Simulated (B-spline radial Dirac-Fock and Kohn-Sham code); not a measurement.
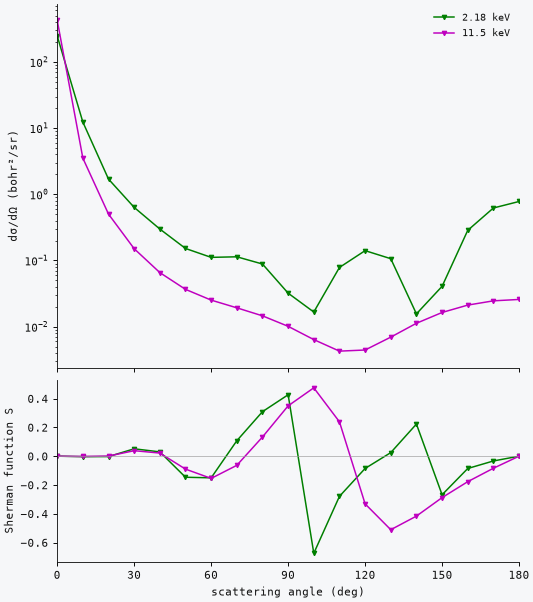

Differential cross section for elastic electron scattering and the Sherman function against angle at 2.18 keV and 11.5 keV, computed at the marked angles. The figure is for the bohrium atom. Computed with a B-spline radial code: Dirac partial waves in the static Dirac–Fock field with Furness–McCarthy exchange, no polarisation or absorption.

By what factor does the cross section at 2.18 keV drop from 0° to 180°?

Answer. From 247 to 0.78 bohr²/sr, a factor of 320.

What does this calculation give for the integrated and first transport cross sections at 2.18 keV, and for the share scattered backwards?

Answer. 8.40 and 1.47 bohr²; 7.2 % goes into the backward hemisphere.

How polarised can the scattered electrons become at 2.18 keV?

Answer. The Sherman function reaches −0.67 near 100° on this grid. Near a deep minimum it can peak far higher between the marked angles.

Where are the minima at 2.18 keV?

Answer. Near 60° (0.11 bohr²/sr), 100° (0.017 bohr²/sr) and 140° (0.016 bohr²/sr), to the spacing of the grid.
